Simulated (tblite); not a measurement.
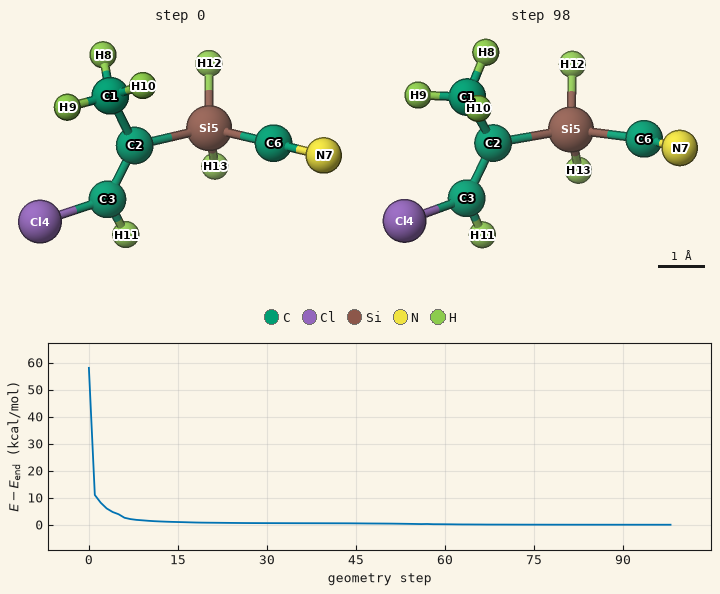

First and last geometry of a relaxation of C₄H₆ClNSi (charge −1, multiplicity 2), with the history of the run. A ball-and-stick model, seen at a tilt.

The calculation used GFN2-xTB geometry optimisation, gas phase in tblite 0.8.0. 

Q: Read the history and describe the run.

A: It converged. H10 moves most after the best rigid fit: 0.77 Å. Largest moves by element: H 0.77 Å, Cl 0.35 Å, N 0.33 Å, C 0.33 Å, Si 0.08 Å. Near-neighbour distances that change, for instance: C6–N7 1.458 → 1.170 Å, C3–Cl4 1.705 → 1.763 Å, C3–H11 1.089 → 1.076 Å, C1–C2 1.515 → 1.505 Å. Bond angles that change, for instance: Si5–C6–N7 179.5° → 161.6°, C2–Si5–C6 111.5° → 128.0°, C6–Si5–H12 110.4° → 102.0°. Among other motions, groups turn about C1–C2 by about 40°. The energy falls by 58.0 kcal/mol in 98 geometry steps.

```tsv
step	E − E(0), kcal/mol
0	0.00
1	-47.03
2	-49.90
3	-52.01
4	-53.32
5	-54.15
6	-55.46
7	-55.95
8	-56.23
9	-56.40
10	-56.58
15	-57.03
19	-57.26
24	-57.36
29	-57.44
33	-57.46
38	-57.48
42	-57.50
47	-57.57
52	-57.65
56	-57.79
61	-57.88
66	-57.96
70	-57.99
75	-58.01
79	-58.02
84	-58.02
89	-58.03
93	-58.03
98	-58.04
```

Cost: the GFN2-xTB geometry optimisation behind this (13 atoms in its input) took 0.56 s on one thread of Arm Neoverse V2, with a peak memory of 0.18 GiB. The host was shared, so the time is rough.
